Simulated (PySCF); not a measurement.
# C3H12B2N2: runs on many settings, part 3 of 3

PySCF 2.14.0. Atoms count from 0.

## 5. Ultraviolet spectrum: HSE06/def2-SVPD

The job: settings as JSON, then the geometry in Å.

```
{"job": {"kind": "uv", "xc": "HSE06", "basis": "def2-SVPD", "nstates": 6, "ntriplets": 2, "tda": false}, "charge": 0, "multiplicity": 1}
C     -2.636613    -0.644553    -0.116523
C     -1.749256    -0.110277    -0.941025
B     -0.608169     0.941321    -0.575054
N     -0.096605     0.827770     0.917893
B      1.363305     0.549015     0.355649
C      1.938048    -0.877433     0.845357
N      0.811651     0.492334    -1.136158
H     -2.663551    -0.398839     0.935583
H     -3.396690    -1.341993    -0.437081
H     -1.816918    -0.404185    -1.986139
H     -0.858810     2.064060    -0.876209
H     -0.492975     0.036788     1.410754
H     -0.210321     1.649752     1.495386
H      2.080489     1.481303     0.518869
H      1.239105    -1.692368     0.656069
H      2.151250    -0.880148     1.912868
H      2.870090    -1.131440     0.343767
H      0.817391    -0.439152    -1.533702
H      1.248776     1.119698    -1.797769
```

Level: TDDFT HSE06/def2-SVPD, vertical, gas phase, core orbitals frozen in the response.

What it wrote:

```text
coarse grid: 15000 points
cycle   1  E = -280.1966171370  dE =  5.956e-01  |g| = 5.745e-01  |ddm| = 8.454e+00
cycle   2  E = -280.1576275724  dE =  3.899e-02  |g| = 7.012e-01  |ddm| = 2.454e+00
cycle   3  E = -280.2916141500  dE = -1.340e-01  |g| = 8.374e-02  |ddm| = 1.381e+00
cycle   4  E = -280.2929450292  dE = -1.331e-03  |g| = 4.713e-02  |ddm| = 2.175e-01
cycle   5  E = -280.2934978873  dE = -5.529e-04  |g| = 1.119e-02  |ddm| = 8.782e-02
cycle   6  E = -280.2935317208  dE = -3.383e-05  |g| = 3.170e-03  |ddm| = 3.414e-02
cycle   7  E = -280.2935338964  dE = -2.176e-06  |g| = 8.644e-04  |ddm| = 6.439e-03
final grid: 142488 points
cycle   8  E = -280.3238432301  dE = -8.130e-05  |g| = 8.605e-03  |ddm| = 3.505e-01
cycle   9  E = -280.3238300970  dE =  1.313e-05  |g| = 1.139e-02  |ddm| = 2.945e-02
cycle  10  E = -280.3238610619  dE = -3.096e-05  |g| = 8.429e-04  |ddm| = 1.469e-02
cycle  11  E = -280.3238612320  dE = -1.701e-07  |g| = 3.032e-04  |ddm| = 1.949e-03
cycle  12  E = -280.3238612520  dE = -1.993e-08  |g| = 1.281e-04  |ddm| = 7.596e-04
cycle  13  E = -280.3238612562  dE = -4.234e-09  |g| = 3.159e-05  |ddm| = 2.903e-04
cycle  14  E = -280.3238612564  dE = -2.501e-10  |g| = 4.622e-06  |ddm| = 6.648e-05
converged SCF energy = -280.3238612564

Static polarisability (au): isotropic 82.279, principal 73.273 79.692 93.872

Singlet excitations
state   eV       nm        f      main configurations
  1   6.3835    194.2   0.09224   H->L 0.79, H->L+1 0.18
  2   6.7029    185.0   0.01306   H-1->L 0.54, H->L+1 0.21
  3   6.7925    182.5   0.06589   H->L+1 0.34, H->L+2 0.25, H-1->L 0.17
  4   7.1228    174.1   0.05304   H->L+2 0.40, H-2->L 0.38
  5   7.2031    172.1   0.04291   H-2->L 0.45, H->L+2 0.17, H->L+3 0.09
  6   7.2873    170.1   0.03453   H->L+4 0.72, H-1->L+1 0.09

Triplet excitations (Tamm-Dancoff, eV): 4.3460 6.2015
```

Run time: 66 s. Hardware: 1 thread of Arm Neoverse V1, shared host; peak memory 1.1 GiB.

This run: HOMO -6.77 eV, LUMO -0.26 eV; lowest singlet 6.38 eV.

## 6. Shielding tensors: KT3/pcSseg-1

The job: settings as JSON, then the geometry in Å.

```
{"job": {"kind": "nmr", "xc": "KT3", "basis": "pcSseg-1", "pop": true, "scf": {"max_cycle": 75}}, "charge": 0, "multiplicity": 1}
C     -1.394768    -0.340969    -0.061641
C     -0.925356    -0.058337    -0.497802
B     -0.321721     0.497959    -0.304204
N     -0.051104     0.437890     0.485565
B      0.721188     0.290429     0.188138
C      1.025227    -0.464162     0.447194
N      0.429363     0.260445    -0.601028
H     -1.409018    -0.210986     0.494923
H     -1.796849    -0.709914    -0.231216
H     -0.961150    -0.213814    -1.050668
H     -0.454310     1.091888    -0.463515
H     -0.260784     0.019461     0.746289
H     -0.111260     0.872719     0.791059
H      1.100579     0.783609     0.274482
H      0.655487    -0.895263     0.347061
H      1.138011    -0.465598     1.011907
H      1.518278    -0.598532     0.181853
H      0.432400    -0.232311    -0.811328
H      0.660603     0.592320    -0.951020
```

With the program's defaults for keys left out, this is: GIAO KT3/pcSseg-1 NMR shielding, non-relativistic, gas phase.

What it wrote:

```text
final grid: 142488 points
cycle   1  E = -266.9007867394  dE =  2.513e+01  |g| = 4.862e+00  |ddm| = 4.729e+01
cycle   2  E = -237.0245051371  dE =  2.988e+01  |g| = 1.230e+01  |ddm| = 9.579e+02
cycle   3  E = -270.2025685499  dE = -3.318e+01  |g| = 8.012e-01  |ddm| = 9.620e+02
cycle   4  E = -270.2670790106  dE = -6.451e-02  |g| = 6.765e-01  |ddm| = 2.168e+01
cycle   5  E = -270.3446759737  dE = -7.760e-02  |g| = 1.497e-01  |ddm| = 1.135e+01
cycle   6  E = -270.3479802435  dE = -3.304e-03  |g| = 3.017e-02  |ddm| = 1.012e+00
cycle   7  E = -270.3480875432  dE = -1.073e-04  |g| = 1.302e-02  |ddm| = 2.880e-01
cycle   8  E = -270.3481150239  dE = -2.748e-05  |g| = 3.019e-03  |ddm| = 1.670e-01
cycle   9  E = -270.3481164349  dE = -1.411e-06  |g| = 6.585e-04  |ddm| = 2.430e-02
cycle  10  E = -270.3481164916  dE = -5.674e-08  |g| = 2.219e-04  |ddm| = 6.004e-03
cycle  11  E = -270.3481164992  dE = -7.585e-09  |g| = 2.741e-05  |ddm| = 1.740e-03
cycle  12  E = -270.3481164993  dE = -1.139e-10  |g| = 7.432e-06  |ddm| = 2.885e-04
converged SCF energy = -270.3481164993

GIAO shielding tensors (ppm)
atom      isotropic    diamagn.    paramagn.     s11        s22        s33       span
  0 C      133.198     261.254    -128.056      3.003    148.634    247.958    244.955
  1 C       -0.059     208.697    -208.756   -189.918     12.046    177.695    367.613
  2 B      173.391     126.088      47.303    157.635    168.872    193.666     36.031
  3 N      229.017     183.759      45.258    171.208    231.105    284.738    113.531
  4 B      183.943     124.335      59.607    162.629    173.390    215.810     53.181
  5 C      201.187     207.317      -6.130    155.203    182.959    265.398    110.194
  6 N      222.934     186.888      36.046    175.233    221.816    271.753     96.520
  7 H       43.963      51.370      -7.407     25.301     48.634     57.954     32.653
  8 H       43.177      64.984     -21.807     27.466     49.680     52.387     24.921
  9 H       31.029      64.803     -33.774     -4.579     44.078     53.590     58.168
 10 H       43.116      47.309      -4.192     27.577     45.223     56.550     28.973
 11 H       60.462      13.411      47.051     41.584     65.971     73.830     32.246
 12 H       57.023      47.193       9.830     41.700     54.077     75.292     33.593
 13 H       46.767      48.965      -2.197     33.786     47.858     58.657     24.871
 14 H       60.731      29.956      30.775     55.674     58.945     67.574     11.900
 15 H       59.096      57.628       1.468     50.686     57.496     69.107     18.421
 16 H       59.031      62.040      -3.009     51.028     56.793     69.272     18.244
 17 H       62.067      21.200      40.867     53.478     62.103     70.619     17.141
 18 H       56.405      49.805       6.599     43.763     54.773     70.677     26.914
```

Run time: 45 s. Hardware: 1 thread of Arm Neoverse V1, shared host; peak memory 0.78 GiB.

It converged, yet the result is unsound: all coordinates were scaled by 0.529, as when Å and bohr are mixed up. Its HOMO lies at -2.69 eV, against -7.14 eV in step 2 (PBE0/pcSseg-1), a different level, so the two don't compare directly.

## 7. Comparing the runs: electronic excitations

Excitations and ground-state properties, with basis size and wall time:

| run | lowest singlet (eV) | brightest (eV) | f | gap (eV) | α (Å³) | μ (D) | functions | time |
| --- | --- | --- | --- | --- | --- | --- | --- | --- |
| PBE0/def2-SVPD | 6.44 | 6.44 | 0.094 | 7.26 | 12.16 | 0.30 | 236 | 46 s |
| HSE06/def2-SVPD | 6.38 | 6.38 | 0.092 | 6.50 | 12.19 | 0.29 | 236 | 66 s |

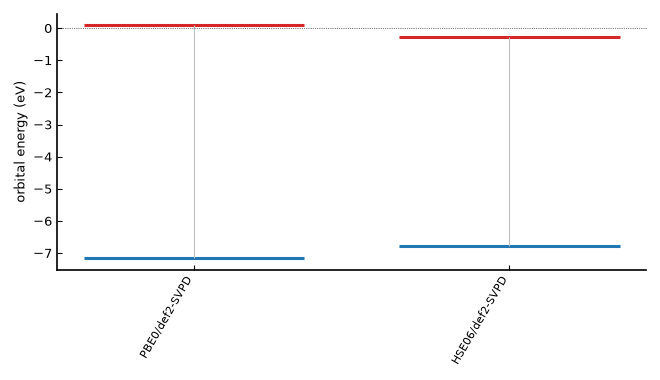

HOMO (blue) and LUMO (red) run by run.

## 8. Results

The summary covers parts 1 to 3.

| quantity | value |
| --- | --- |
| 13C shifts against TMS (PBE0/pcSseg-1) | 160.6, 123.7, 9.1 ppm |
| 1H shifts against TMS (PBE0/pcSseg-1, means over atoms taken as alike) | 6.73, 5.75, 5.27, 3.67, 3.43, 2.13, 1.11, -0.08 ppm |
| 11B shifts against BF3·OEt2 (PBE0/pcSseg-1) | -12.4, -14.0 ppm |
| 15N shifts against NH3 (PBE0/pcSseg-1, means over atoms taken as alike) | 41.2 ppm |
| potential on the surface of density 0.002 e/bohr³, 1st and 99th percentile | -0.97 V and 1.77 V |
| lowest singlet (PBE0/def2-SVPD) | 6.44 eV (193 nm), f = 0.094 |
| lowest triplet | 4.36 eV |
| range of the lowest singlet | 6.38 to 6.44 eV |
| property runs in this session | 5, of which 0 failed and 2 gave unsound results |

In words: Single values in the summary come from the first sound run of each kind (PBE0/pcSseg-1; PBE0/def2-SVPD), which need not be the best level. C1 (alkene CH) lies farthest downfield among carbon, at 160.6 ppm; as expected for a trigonal carbon in a double bond. H9 (hydrogen on an alkene CH) lies farthest downfield among hydrogen, at 6.73 ppm; olefinic region. At PBE0/pcSseg-1: The widest tensor belongs to C1: span 271 ppm, with a paramagnetic part of -232 ppm. The first singlet state (HOMO→LUMO 0.82, HOMO→LUMO+1 0.13) lies at 6.44 eV and is bright. The lowest triplet lies 2.08 eV below the lowest singlet (triplets in Tamm-Dancoff, singlets in full TDDFT). The lowest singlet runs from 6.38 eV (HSE06/def2-SVPD) to 6.44 eV (PBE0/def2-SVPD), while the orbital gap spans 6.50 to 7.26 eV: the excitation energy moves far less from run to run than the orbital gap does. The lowest state need not be the same one in every run.
